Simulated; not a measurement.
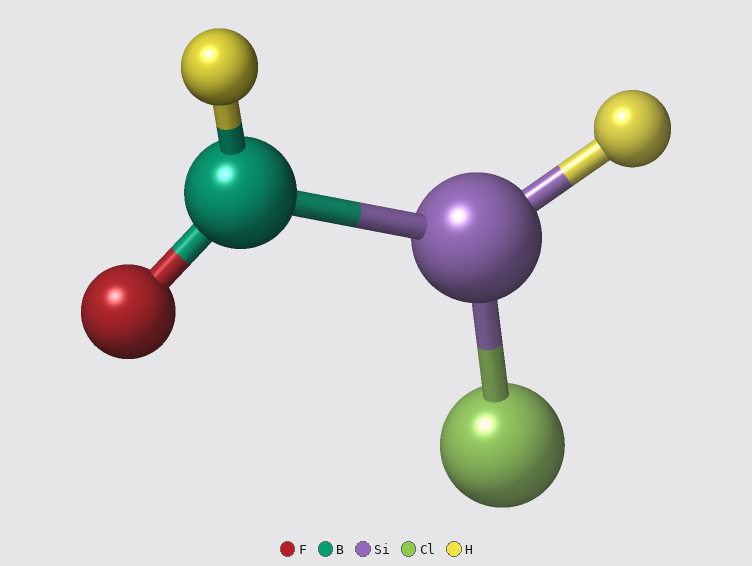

Charge +1, singlet. The computed structure is the end point of a PBE0-D4/def2-TZVP optimisation. No frequency run is at hand to confirm it as a minimum.

Give the structural formula.

SMILES: FB[SiH+]Cl

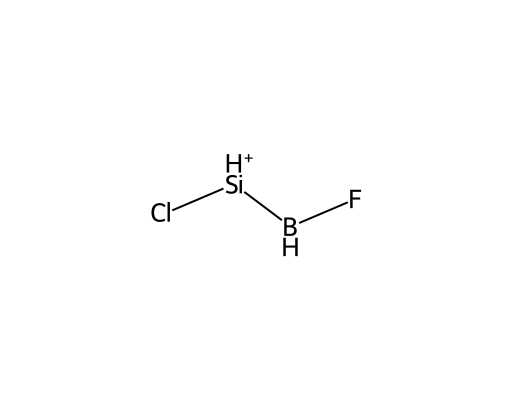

Run time: the PBE0-D4/def2-TZVP relaxation behind this (6 atoms in its input) took 35 s of wall time on 2 threads of Arm Neoverse N1. The host was shared, so the time is rough. The program was a development build.
